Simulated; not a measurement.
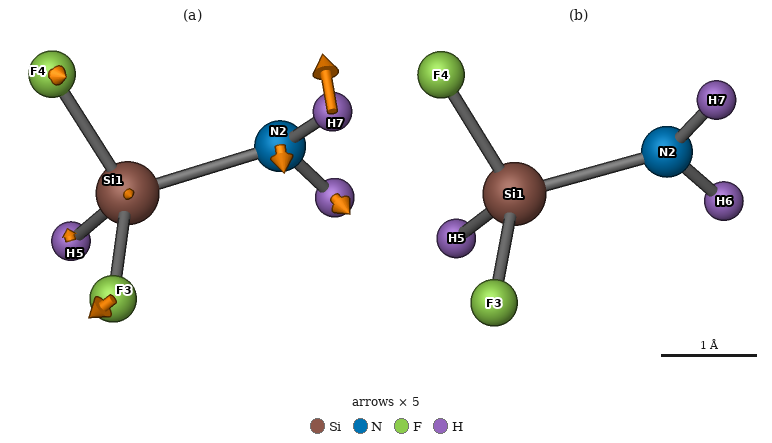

The structure of SiNH₃F₂ before (left) and after (right) a relaxation, at one scale. The orange arrows give the displacements, magnified 5 times.

A ball-and-stick model, seen from a free direction.

The calculation used RKS PBE0-D4/def2-TZVP. Settings: force threshold 0.005 eV/Å; at most 200 steps.

Summarise the run.

The atom that moves furthest after the best rigid fit is H7 (0.14 Å). Largest moves by element: H 0.14 Å, F 0.07 Å, N 0.06 Å, Si 0.02 Å. Among the contacts that change: Si1–N2 1.700 → 1.684 Å. Bond angles that change, for instance: Si1–N2–H6 118.5° → 121.5°, Si1–N2–H7 120.3° → 122.6°. After 7 accepted moves (8 points after the start) the energy has fallen by 0.014 eV. The largest force component goes from 0.51 to 0.0012 eV/Å. The line search rejected the trial step at point 4 of the run, counted from 0.

A run of the PBE0-D4/def2-TZVP relaxation behind this (7 atoms in its input) took 14 s of wall time on 4 threads of Arm Neoverse V1. Command: `dft run in.yaml --threads 4 --pin off --events-out ev --progress --plain --max-ram 9574MiB`. The host was shared with other jobs. The program was a development build.
